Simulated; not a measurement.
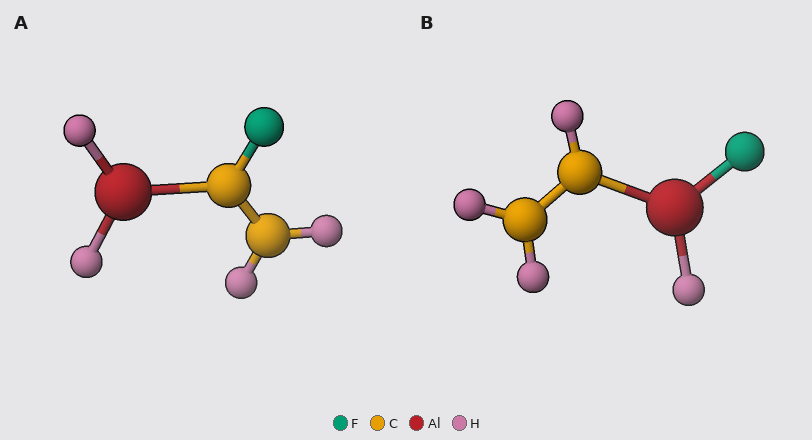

2 stationary structures of one formula. Geometries: PBE0-D4/def2-TZVP. Electronic energies: RHF-CCSD(T) (frozen core)/def2-TZVPP, without zero-point energy. No frequency run is at hand to confirm each as a minimum. Each is one conformer, not always the lowest.

Question: Rank them by energy, lowest first.

Answer: B is lowest (Cs); A lies 268.1 kJ/mol above it (Cs).

Give E(B) − E(A) in kJ/mol at these levels too: RHF-CCSD(T) (frozen core)/def2-TZVPP; PBE0-D4/def2-TZVPP; ωB97M-V/def2-TZVPP; r2SCAN-D4/def2-TZVPP; B3LYP-D4/def2-TZVPP; PBE0-D4/def2-TZVP; PBE-D4/def2-TZVPP.

```json
{"level": "RHF-CCSD(T) (frozen core)/def2-TZVPP", "E(B) − E(A) (kJ/mol)": "−268.1"}
{"level": "PBE0-D4/def2-TZVPP", "E(B) − E(A) (kJ/mol)": "−253.8"}
{"level": "ωB97M-V/def2-TZVPP", "E(B) − E(A) (kJ/mol)": "−259.6"}
{"level": "r2SCAN-D4/def2-TZVPP", "E(B) − E(A) (kJ/mol)": "−259.0"}
{"level": "B3LYP-D4/def2-TZVPP", "E(B) − E(A) (kJ/mol)": "−258.3"}
{"level": "PBE0-D4/def2-TZVP", "E(B) − E(A) (kJ/mol)": "−252.8"}
{"level": "PBE-D4/def2-TZVPP", "E(B) − E(A) (kJ/mol)": "−245.9"}
```

Cost: 14 timed runs behind this (inputs of 8 atoms) took 1.8 to 50 s of wall time each (median 4.2 s), on 2 threads of Arm Neoverse V2. For example: PBE-D4/def2-TZVPP (2 runs), 1.8 s each; CCSD(T)/def2-TZVPP (2 runs), 49 to 50 s each. Each time covers all that its run computed. The hosts were shared, and the program was a development build.
